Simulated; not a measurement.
# GaN: electron bands

A single layer of GaN with a hexagonal cell, flat; a = 3.207 Å in the plane. These bands were calculated with the PBE functional (a plane-wave cutoff of 420 eV and 9 × 9 × 1 k-points). Dots are the computed points. Zero is the top of the valence band.

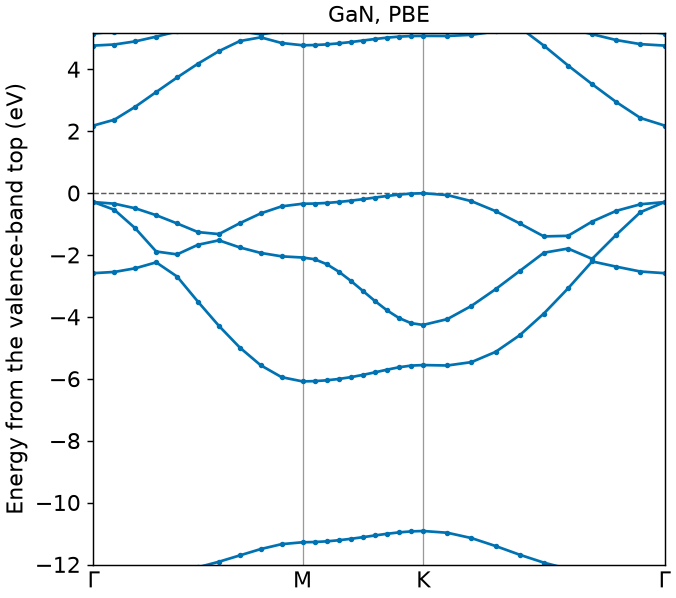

Along this path the valence-band top lies at K and the conduction-band bottom at Γ. The gap between them is 2.19 eV and indirect; the smallest vertical gap is 2.47 eV, at Γ. The uppermost set of filled bands, three in number, spans 6.1 eV on these lines. PBE as a rule gives too small a gap, so the measured one is probably larger.

| point | highest filled (eV) | lowest empty (eV) | difference (eV) |
| --- | --- | --- | --- |
| Γ | −0.29 | 2.19 | 2.47 |
| M | −0.34 | 4.78 | 5.12 |
| K | 0.00 | 5.08 | 5.08 |

Run time: 1.8 s on 4 threads of Arm Neoverse V2, shared host (SCF and bands, PBE, GaN, 2 atoms, k-mesh 9×9×1, cutoff 420 eV).
